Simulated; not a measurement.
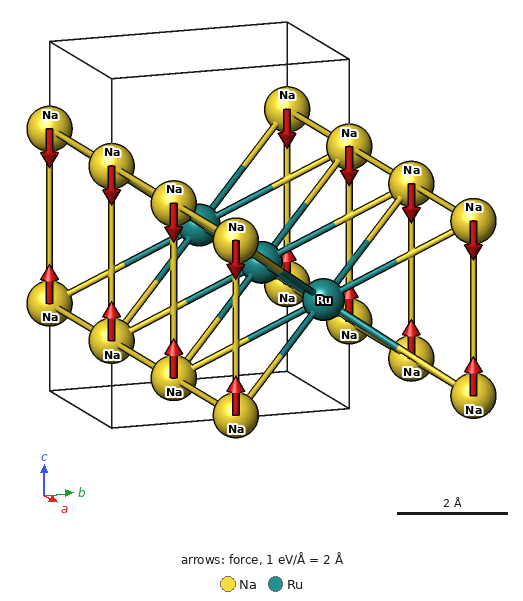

Starting geometry of crystalline Na₂Ru (a generated structure, set up in Pmmm) (coarse preliminary run) with the computed forces as red arrows. Style: ball-and-stick. Shown: the cell of the calculation, repeated 3 × 1 × 1 with one cell outlined, slightly off an axis.

These are results of an electronic-structure code, DFT PBE, scalar-relativistic, plane waves, PAW, not measurements.

The input:
```yaml
crystal:
  lattice:
    - [3.27874152, 0.0, 0.0]
    - [0.0, 4.63684073, 0.0]
    - [0.0, 0.0, 6.55748305]
  atoms:
    - { symbol: Na, position: [0.0, 0.0, 0.75] }
    - { symbol: Na, position: [0.0, 0.0, 0.25] }
    - { symbol: Ru, position: [0.5, 0.5, 0.5] }
basis:
  ecutwfc: 420
kpoints:
  mp_grid: { grid: [6, 4, 4] }
hamiltonian:
  xc: pbe
scf:
  occupations: { method: gaussian, width: 0.1 }
  lower_state_search: "off"
output:
  forces: true
  stress: true
  eigenvalues: true
relax:
  adjacent_minimum: "off"
  f_tol: 0.04
  max_steps: 70
  cell: { stress_tol: 0.4 }
```

Run as
```bash
dft run input.yaml --threads 1 --pin off --max-ram 2048MiB --backend cpu --events-out ev --progress --plain --runs-dir out
```

> Is this structure relaxed? If not, where do the atoms go?

It isn't relaxed: the largest force vector, on Na atoms, is 0.38 eV/Å. Measured relative to the changing cell, the final displacements run against the starting forces (cosine between the two patterns −1.00). Over 15 accepted moves (20 points after the start) the energy falls by 662 meV per atom. The largest force component goes from 0.38 to 0.00011 eV/Å. Pressure: −4.91 GPa at the start and 0.01 GPa at the end. The line search rejected the trial steps at points 11, 17 of the run, counted from 0. The SCF was repeated 3 times at an unchanged geometry on a basis and grid sized afresh for the cell, which shifted the energy by 11.6 meV per atom at most. The largest moves relative to the cell, 0.34 Å, are those of Na1 and Na2. Na1 goes along +c. Ru stays in place. Cell: a 3.279 → 2.755 Å (−16.0 %), b 4.637 → 2.652 Å (−42.8 %), c 6.557 → 8.282 Å (+26.3 %). Volume −39.3 %. Some distances before and after: Na1–Na1 4.637 → 2.652 Å, Ru3–Ru3 4.637 → 2.652 Å, Na1–Na2 3.279 → 4.826 Å, Ru3–Ru3 (another image) 3.279 → 2.755 Å. Near contacts open: Na1–Na2 (3.28 → 4.83 Å). The space group stays Pmmm (No. 47).

Cost: the PBE cell relaxation behind this (3 atoms in its input) took 79 s (wall time) on one thread of Arm Neoverse V1, with a peak memory of 0.38 GiB. The host was shared, so the time is rough. The program was a development build.
